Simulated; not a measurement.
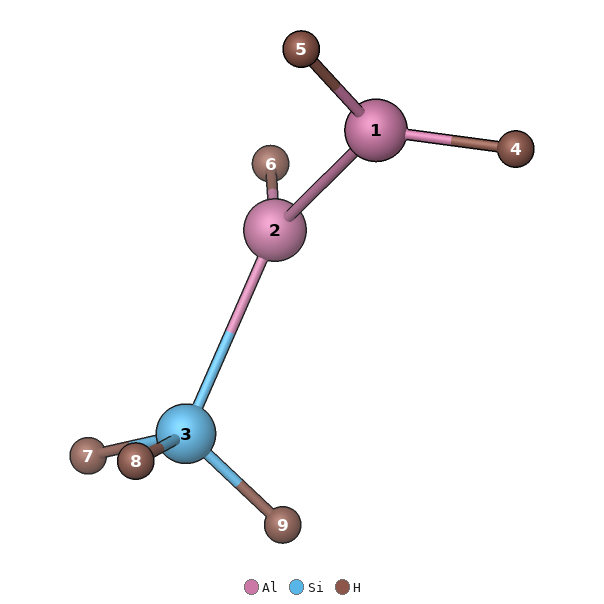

The geometry was computed by an optimisation with PBE0-D4/def2-TZVP. No frequency run is at hand to confirm it as a minimum.

Give the bond lengths.

| bond | length (Å) |
| --- | --- |
| Al1–Al2 | 2.586 |
| Al1–H4 | 1.595 |
| Al1–H5 | 1.595 |
| Al2–Si3 | 2.466 |
| Al2–H6 | 1.597 |
| Si3–H7 | 1.491 |
| Si3–H8 | 1.492 |
| Si3–H9 | 1.495 |

Time and hardware: the PBE0-D4/def2-TZVP relaxation behind this (9 atoms in its input) took 2 min on 2 threads of Arm Neoverse V1. The host was shared with other jobs. The program was a development build.
